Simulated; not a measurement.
# RhI₃ bilayer: how its atoms lie

RhI₃ bilayer; a = 6.784 Å in the plane. The picture shows the structure after relaxing cell and atoms with PBE with D3(BJ) dispersion.

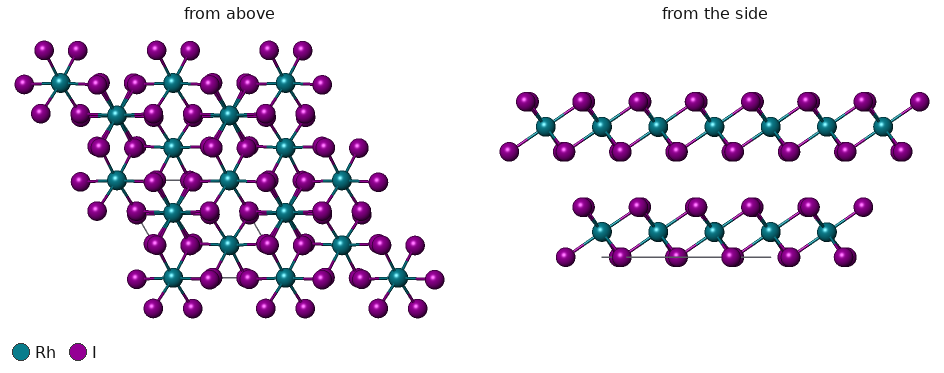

Two layers lie on one another. The gap between them, from the highest nuclei of one to the lowest of the next, measures 3.34 Å, and no bonds cross it. The closest atoms on its two sides are 4.01 Å apart. Around each Rh lie six I, at the corners of an octahedron, 2.67 Å away. Seen from above, the upper and lower neighbours of Rh show at different places, turned by about 60°, which tells the octahedron from a prism.

The run (cell relaxation, PBE-D3(BJ), RhI3, 16 atoms, k-mesh 6×6×1, cutoff 420 eV) took 3 min on 8 threads of AMD EPYC 7B13 (Zen 3), shared host.
